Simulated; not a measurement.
# GaP (SC16): the structure under pressure

Aim: for GaP (SC16), follow the structure under pressure.

Program: an electronic-structure code. Level of theory: DFT PBEsol, scalar-relativistic, plane waves, PAW. These are calculated values, not measurements.

### Step 1. The system as given

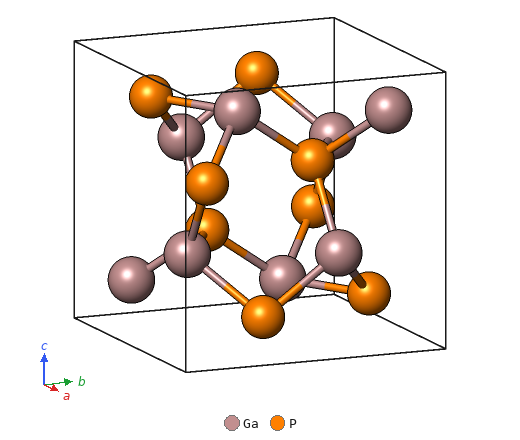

The starting structure, seen slightly off an axis (gallium pink, phosphorus orange).

Coordinates:

```
Ga P
1.0
     6.40000    0.00000    0.00000
     0.00000    6.40000    0.00000
     0.00000    0.00000    6.40000
Ga P
8 8
Cartesian
  0.9869 0.9869 0.9869
  5.4131 5.4131 5.4131
  2.2131 5.4131 4.1869
  4.1869 0.9869 2.2131
  4.1869 2.2131 5.4131
  2.2131 4.1869 0.9869
  5.4131 4.1869 2.2131
  0.9869 2.2131 4.1869
  4.1075 4.1075 4.1075
  2.2925 2.2925 2.2925
  5.4925 2.2925 0.9075
  0.9075 4.1075 5.4925
  0.9075 5.4925 2.2925
  5.4925 0.9075 4.1075
  2.2925 0.9075 5.4925
  4.1075 5.4925 0.9075
```

### Step 2. Cell and atoms relaxed at 22 GPa

input.yaml reads:

```yaml
crystal:
  lattice:
    - [6.4, 0.0, 0.0]
    - [0.0, 6.4, 0.0]
    - [0.0, 0.0, 6.4]
  atoms:
    - { symbol: Ga, position: [0.1542, 0.1542, 0.1542] }
    - { symbol: Ga, position: [0.8458, 0.8458, 0.8458] }
    - { symbol: Ga, position: [0.3458, 0.8458, 0.6542] }
    - { symbol: Ga, position: [0.6542, 0.1542, 0.3458] }
    - { symbol: Ga, position: [0.6542, 0.3458, 0.8458] }
    - { symbol: Ga, position: [0.3458, 0.6542, 0.1542] }
    - { symbol: Ga, position: [0.8458, 0.6542, 0.3458] }
    - { symbol: Ga, position: [0.1542, 0.3458, 0.6542] }
    - { symbol: P, position: [0.6418, 0.6418, 0.6418] }
    - { symbol: P, position: [0.3582, 0.3582, 0.3582] }
    - { symbol: P, position: [0.8582, 0.3582, 0.1418] }
    - { symbol: P, position: [0.1418, 0.6418, 0.8582] }
    - { symbol: P, position: [0.1418, 0.8582, 0.3582] }
    - { symbol: P, position: [0.8582, 0.1418, 0.6418] }
    - { symbol: P, position: [0.3582, 0.1418, 0.8582] }
    - { symbol: P, position: [0.6418, 0.8582, 0.1418] }
scf:
  occupations: { method: gaussian, width: 0.03 }
output:
  forces: true
  stress: true
  eigenvalues: true
  write_density: true
  write_potential: true
  elf: true
  volumetric_format: npy
hamiltonian:
  xc: pbesol
basis:
  ecutwfc: 500
kpoints:
  mp_grid: { grid: [6, 6, 6] }
relax:
  f_tol: 0.005
  max_steps: 60
  cell: { stress_tol: 0.05, p_target: 22 }
```

Launch:

```
$ dft run input.yaml --threads 4 --pin off --max-ram 10240MiB --backend cpu --events-out ev --progress --plain --runs-dir out
```

The log of the run:

```text
Warning: RAYON_NUM_THREADS=4 ignored (pool sized by the plan → 4); use --threads N
Engine: dft, x86_64-unknown-linux-gnu
Pseudopotentials: kind: paw
Pseudopotential: Ga, paw, valence charge 13, recommended cutoff 420 eV (normal), Ga.paw
Pseudopotential: P, paw, valence charge 5, recommended cutoff 420 eV (normal), P.paw
Functional definition: PBEsol
  exchange = pbesol_x
  correlation = pbesol_c
Crystal: 16 atoms, lattice volume = 262.144 Å³
Basis set: ecut = 500 eV, 6667 PW (Γ), exchange–correlation on 96×96×96 points (8 copies of the dense FFT grid, shifted against one another)
Bands: 88, of which v1, the nominal top of the filled ones, is band 72 counted from 1 (71 counted from 0)
Symmetry: 24 space group operations
Space group: Pa-3 (ITA 205), of the structure as read, at distance tolerance 6.4e-5 Å
k-points: 24 of 216
Non-local potential: Ga, projectors of the file, l = 0: 2, l = 1: 2, l = 2: 3, l = 3: 1
Non-local potential: P, projectors of the file, l = 0: 2, l = 1: 2, l = 2: 2
PAW form: soft (Blöchl's): semilocal exchange-correlation on the pseudo side does not see the compensation charge
PAW frozen core: Ga, regenerated for the run's functional, and the local potential with it (the file was generated under x = pbe(κ = 0.804, μ = 0.2195149727645171), c = pbe(β = 0.06672455060314922))
PAW frozen core: P, regenerated for the run's functional, and the local potential with it (the file was generated under x = pbe(κ = 0.804, μ = 0.2195149727645171), c = pbe(β = 0.06672455060314922))
PAW one-centre angular grid: Ga, 590 points (default); XC on 64 Gauss nodes
PAW one-centre angular grid: P, 110 points (default); XC on 64 Gauss nodes
Initial density: superposition of atomic densities (neutral atoms: chi_scale 0, normalization atom), corrected by the library's trained network
Initial wavefunctions: pseudopotential atomic-orbital guess
Functional: x = pbesol(κ = 0.804, μ = 0.12345679012345678), c = pbesol(β = 0.046)
SCF iter   1: F=—  HF=-35869.065992 eV  |F-HF|=—  |Δ(HF+E_count)|=         —  Δρ=4.57e-3  dr2=6.41e-2  ethr=1.77e-3  ⟨swp⟩=8.0  Hψ=8873  notcnv=0  defer=38
preconditioner: auto → Resta (q_TF=auto, 2.469 Å⁻¹)  ε∞=4.8  [insulator: Δε(μ)=0.240 eV  Ē_g=14.115 eV  σ=0.030 eV  W_gap=1.00  n_scr=80 (ndim 8)  ℏωp=27.5 eV  f_vac=0.000  D(μ)=0.00/eV (n_scr^D=0)  ε∞_Penn≈4.8]
SCF iter   2: F=—  HF=-35869.048098 eV  |F-HF|=—  |Δ(HF+E_count)|=   1.79e-2  Δρ=2.08e-3  dr2=1.57e-2  ethr=4.45e-5  ⟨swp⟩=3.0  Hψ=4642  notcnv=0  defer=260
SCF iter   3: F=—  HF=-35869.044344 eV  |F-HF|=—  |Δ(HF+E_count)|=   3.75e-3  Δρ=7.20e-4  dr2=1.17e-3  ethr=1.09e-5  ⟨swp⟩=2.8  Hψ=3620  notcnv=0  defer=260
SCF iter   4: F=—  HF=-35869.043553 eV  |F-HF|=—  |Δ(HF+E_count)|=   7.91e-4  Δρ=2.84e-4  dr2=1.69e-4  ethr=8.12e-7  ⟨swp⟩=2.0  Hψ=3560  notcnv=0  defer=260
SCF iter   5: F=—  HF=-35869.043548 eV  |F-HF|=—  |Δ(HF+E_count)|=   5.06e-6  Δρ=4.82e-5  dr2=5.75e-6  ethr=1.17e-7  ⟨swp⟩=3.0  Hψ=3597  notcnv=0  defer=260
SCF iter   6: F=—  HF=-35869.043624 eV  |F-HF|=—  |Δ(HF+E_count)|=   7.57e-5  Δρ=1.09e-5  dr2=2.44e-7  ethr=4.00e-9  ⟨swp⟩=2.0  Hψ=3573  notcnv=0  defer=260
SCF iter   7: F=-35869.043624 eV  HF=-35869.043624 eV  |F-HF|=4.07e-10  |Δ(HF+E_count)|=   9.69e-8  Δρ=1.51e-6  dr2=4.88e-9  ethr=6.94e-11  ⟨swp⟩=17.4  Hψ=16487  notcnv=0
SCF 1 converged in 7 iterations: F = -35869.043624 eV  dr2 = 4.88e-9
relax step   1: F+E_penalty+E_count = -35869.04362374 eV  Δ(F+E_penalty+E_count) = +0.000e0 eV  max|allowed force component| = 1.990e-1 eV/Å  Δτ_max = 0.0000 Å  P = +12.916 GPa  Ω = 262.144 Å³  (7 SCF iters, dr2 threshold 1.00e-7 eV, accepted)
[... 13 lines left out ...]
relax step   2: F+E_penalty+E_count = -35867.32252002 eV  Δ(F+E_penalty+E_count) = +1.721e0 eV  max|allowed force component| = 1.132e-1 eV/Å  Δτ_max = 0.0490 Å  P = +22.624 GPa  Ω = 245.571 Å³  energy of the carried Pulay correction = +1.580e-3 eV  (6 SCF iters, dr2 threshold 1.60e-6 eV, accepted)
[... 9 lines left out ...]
relax step   3: F+E_penalty+E_count = -35867.36457076 eV  Δ(F+E_penalty+E_count) = -4.205e-2 eV  max|allowed force component| = 4.628e-2 eV/Å  Δτ_max = 0.0073 Å  P = +22.198 GPa  Ω = 245.784 Å³  energy of the carried Pulay correction = +1.559e-3 eV  (5 SCF iters, dr2 threshold 9.74e-7 eV, accepted)
[... 9 lines left out ...]
relax step   4: F+E_penalty+E_count = -35867.37192570 eV  Δ(F+E_penalty+E_count) = -7.355e-3 eV  max|allowed force component| = 1.200e-3 eV/Å  Δτ_max = 0.0078 Å  P = +21.996 GPa  Ω = 245.818 Å³  energy of the carried Pulay correction = +1.555e-3 eV  (5 SCF iters, dr2 threshold 1.34e-7 eV, accepted)
[... 9 lines left out ...]
relax step   5: F+E_penalty+E_count = -35867.37068042 eV  Δ(F+E_penalty+E_count) = +1.245e-3 eV  max|allowed force component| = 1.183e-3 eV/Å  Δτ_max = 0.0000 Å  P = +21.990 GPa  Ω = 245.818 Å³  stress off target by 9.68e-3 GPa  SCF on the basis re-selected at this cell (its energy is not comparable with the rows above)  (5 SCF iters)
basis re-selected at this cell: Δ(F+E_penalty+E_count) = +1.245e-3 eV, ΔP = -0.006 GPa vs the last step (what re-selecting the basis moved, of the pressure what is left beyond the Pulay correction that the steps carried, after the strain that the cell walked since its last selection, with what the two solves' SCF thresholds leave and, on support functions, any second-order correction that the steps lacked; it is no measure of the basis error at this ecutwfc). This SCF's stress stands 9.68e-3 GPa from its target on what of the cell is left free (relax.cell.stress_tol is 5.00e-2 GPa) and its largest allowed force component is 1.18e-3 eV/Å (relax.f_tol is 5.00e-3 eV/Å): within both
SCF converged after 5 iterations
Free energy (F): -35867.370680 eV
Harris-Foulkes:  -35867.370680 eV  (|F-HF|=4.37e-11)
Internal energy: -35867.370680 eV  (E = F + TS)
E sigma→0 (E₀):  -35867.370680 eV
Fermi energy:    11.651299 eV
--- Per-component energies (eV) ---
  E_band       = -2.188468
  E_kinetic    = 1539.704106
  E_local      = -15640.885154  (includes V_loc(G=0)·N_el)
  E_nonlocal   = 3681.830245
  E_hartree    = 7367.758953
  E_xc         = -1064.523484
  E_vxc        = -987.045391  (∫ρ·V_xc dr)
  E_paw        = -20018.815773  (= ΣΔE_a)
  E_vpaw       = -3331.310523  (= ΣTr[D̂ρ^β])
  E_aug_tail   = -0.000301  (compensation charges beyond the density's cutoff)
  E_ewald      = -11739.711864
  E_core_change = 7.272591  (= ΣΔE_core)
  E_smearing   = -0.000000  (= −TS)
  E_closure    = 0.000000  (closes the sum)
  Σ components = -35867.370680   (vs F -35867.370680, Δ=0.00e0)
--- Forces (eV/Å), atoms counted from 1 ---
  atom   1  Ga    -0.00118344    -0.00118344    -0.00118344
  atom   2  Ga     0.00118344     0.00118344     0.00118344
  atom   3  Ga     0.00118344     0.00118344    -0.00118344
  atom   4  Ga    -0.00118344    -0.00118344     0.00118344
  atom   5  Ga    -0.00118344     0.00118344     0.00118344
  atom   6  Ga     0.00118344    -0.00118344    -0.00118344
  atom   7  Ga     0.00118344    -0.00118344     0.00118344
  atom   8  Ga    -0.00118344     0.00118344    -0.00118344
  atom   9  P      0.00046180     0.00046180     0.00046180
  atom  10  P     -0.00046180    -0.00046180    -0.00046180
  atom  11  P     -0.00046180    -0.00046180     0.00046180
  atom  12  P      0.00046180     0.00046180    -0.00046180
  atom  13  P      0.00046180    -0.00046180    -0.00046180
  atom  14  P     -0.00046180     0.00046180     0.00046180
  atom  15  P     -0.00046180     0.00046180    -0.00046180
  atom  16  P      0.00046180    -0.00046180     0.00046180
  max |Σ_I F_I| component: 2.56e-17 eV/Å
--- Stress (GPa, compression-positive) ---
       21.990317       0.000000      -0.000000
        0.000000      21.990317       0.000000
       -0.000000       0.000000      21.990317
  P = ⅓ Tr σ = 21.9903 GPa (219.903 kbar)
--- Band table (eV; the first three rows and the last of 24) ---
  k-point 0: bands = ["-4.3174", "-4.3174", "-4.3174", "-4.3038", "-4.2492", "-4.2492", "-4.2492", "-4.1296", "-4.1091", "-4.1091", "-4.1091", "-4.1010", "-4.1010", "-4.1010", "-4.0872", "-4.0872", "-4.0837", "-4.0837", "-4.0837", "-4.0436", "-4.0436", "-4.0435", "-4.0435", "-4.0435", "-4.0271", "-4.0271", "-4.0271", "-3.9843", "-3.9843", "-3.9843", "-3.9756", "-3.9756", "-3.9691", "-3.9691", "-3.9691", "-3.9636", "-3.9636", "-3.9413", "-3.9413", "-3.9413", "-3.5629", "-0.6312", "-0.6312", "-0.6312", "0.1313", "0.1313", "0.1313", "1.2078", "3.0900", "3.0900", "3.0900", "4.0580", "4.0580", "4.0580", "5.4809", "5.4809", "6.3752", "6.3752", "6.3752", "6.4900", "7.2327", "7.2327", "7.2327", "8.0670", "8.0670", "8.0670", "8.8398", "9.3921", "9.3921", "11.5429", "11.5429", "11.5429", "11.7552", "14.0295", "14.0295", "14.0295", "14.7563", "14.8966", "14.8966", "14.8966", "14.9920", "14.9920", "14.9920", "15.0305", "15.0305", "15.0305", "15.8709", "16.7894"]
[... 3 lines left out ...]
--- Relaxed structure (4 steps of the walk, 4 accepted, 1 SCFs on fresh bases) ---
  F+E_penalty+E_count = -35867.37068042 eV   max|allowed force component| = 1.183e-3 eV/Å   (the final SCF, on the basis selected at the relaxed cell)
  cell:  # Å, volume = 245.8180 Å³
    - [6.264280794514587, -1.0030885127016853e-36, 2.5679065925163143e-34]
    - [6.319457630020618e-35, 6.264280794514587, 0.0]
    - [-2.5679065925163143e-34, 0.0, 6.264280794514587]
  atoms:
    - { symbol: Ga, position: [0.15357002922645938, 0.15357002922645938, 0.15357002922645938] }
    - { symbol: Ga, position: [0.8464299707735405, 0.8464299707735405, 0.8464299707735405] }
    - { symbol: Ga, position: [0.3464299707735405, 0.8464299707735405, 0.6535700292264592] }
    - { symbol: Ga, position: [0.6535700292264592, 0.15357002922645938, 0.3464299707735405] }
    - { symbol: Ga, position: [0.6535700292264592, 0.3464299707735405, 0.8464299707735405] }
    - { symbol: Ga, position: [0.3464299707735405, 0.6535700292264592, 0.15357002922645938] }
    - { symbol: Ga, position: [0.8464299707735405, 0.6535700292264592, 0.3464299707735405] }
    - { symbol: Ga, position: [0.15357002922645938, 0.3464299707735405, 0.6535700292264592] }
    - { symbol: P, position: [0.6369402279753035, 0.6369402279753035, 0.6369402279753035] }
    - { symbol: P, position: [0.3630597720246965, 0.3630597720246965, 0.3630597720246965] }
    - { symbol: P, position: [0.8630597720246964, 0.3630597720246965, 0.13694022797530356] }
    - { symbol: P, position: [0.13694022797530356, 0.6369402279753035, 0.8630597720246964] }
    - { symbol: P, position: [0.13694022797530356, 0.8630597720246964, 0.3630597720246965] }
    - { symbol: P, position: [0.8630597720246964, 0.13694022797530356, 0.6369402279753035] }
    - { symbol: P, position: [0.3630597720246965, 0.13694022797530356, 0.8630597720246964] }
    - { symbol: P, position: [0.6369402279753035, 0.8630597720246964, 0.13694022797530356] }
```

Run time: 33 s. Hardware: 4 threads of Intel Xeon 6975P-C (Granite Rapids), shared host; peak memory 1.3 GiB.

Relaxation path:

```csv
step,energy from step 1 (eV/cell),largest force component (eV/Å),pressure (GPa),volume (Å³)
1,0.0000,0.1990,12.92,262.14
2,1.7211,0.1132,22.62,245.57
3,1.6791,0.0463,22.20,245.78
4,1.6717,0.0012,22.00,245.82
5,1.6729,0.0012,21.99,245.82
```

Step 1 is the start. Step 5 repeats the geometry before it on a plane-wave basis chosen anew for that cell, so its energy need not be comparable with the rows above.

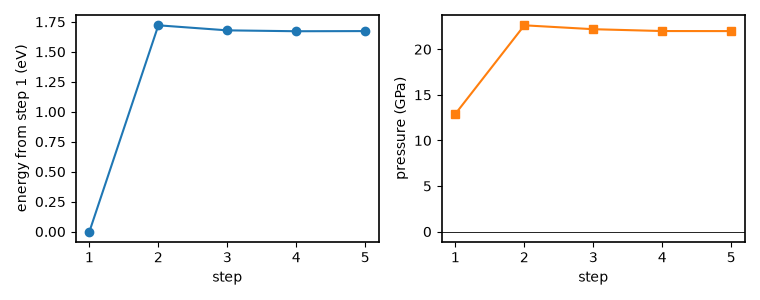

Energy and pressure along the relaxation.

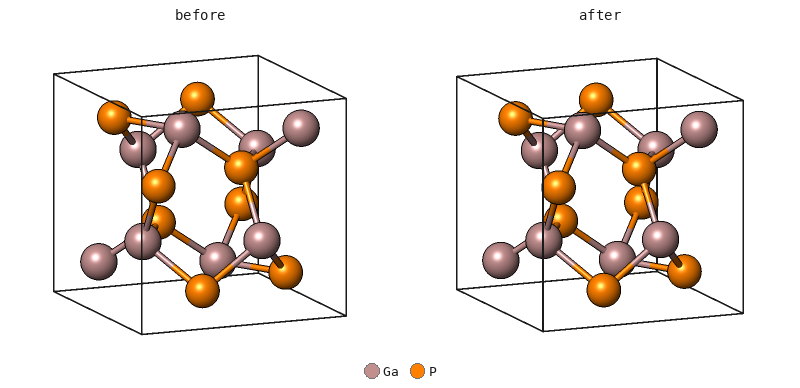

Before and after, at one scale.

«Before» is this run's own start.

|  | before | after | change |
| --- | --- | --- | --- |
| a (Å) | 6.400 | 6.264 | -2.1 % |
| b (Å) | 6.400 | 6.264 | -2.1 % |
| c (Å) | 6.400 | 6.264 | -2.1 % |
| volume (Å³/atom) | 16.38 | 15.36 | -6.2 % |
| shortest distance (Å) | 2.261 | 2.246 | -0.7 % |
| space group (0.01 Å) | Pa-3 | Pa-3 | same |

The run keeps the 24 symmetry operations of the start, so it could not have lowered the symmetry.

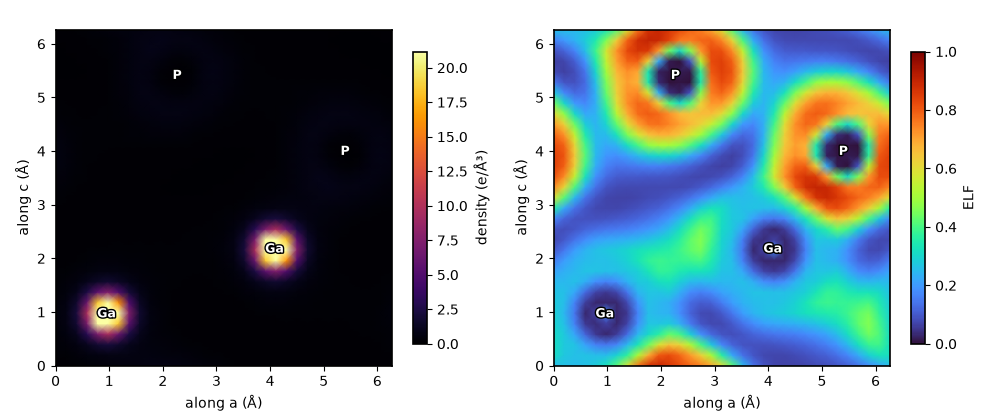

Density (left) and ELF (right) in a lattice plane of the grid's cell (edges 6.26 and 6.26 Å, at 0.137 of the third edge), which holds Ga and P. Only atoms in the plane are labelled; the density scale stops at 21.17 e/Å³. Both are smooth fields of the valence electrons: close to the nuclei they are not physical.

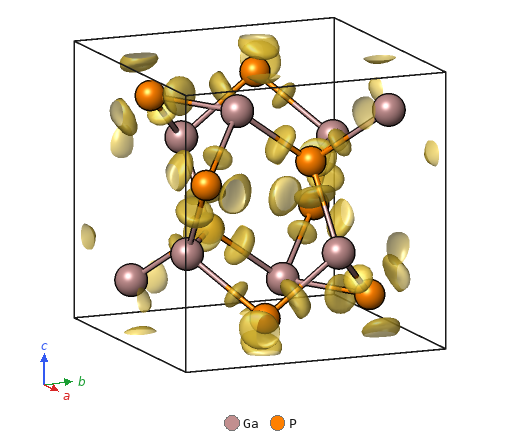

Surface of ELF = 0.85, drawn in one cell.

The highest ELF values outside the cores: 0.91 on the P–Ga line, 0.8 Å from P.

[end of part 1 of 3]
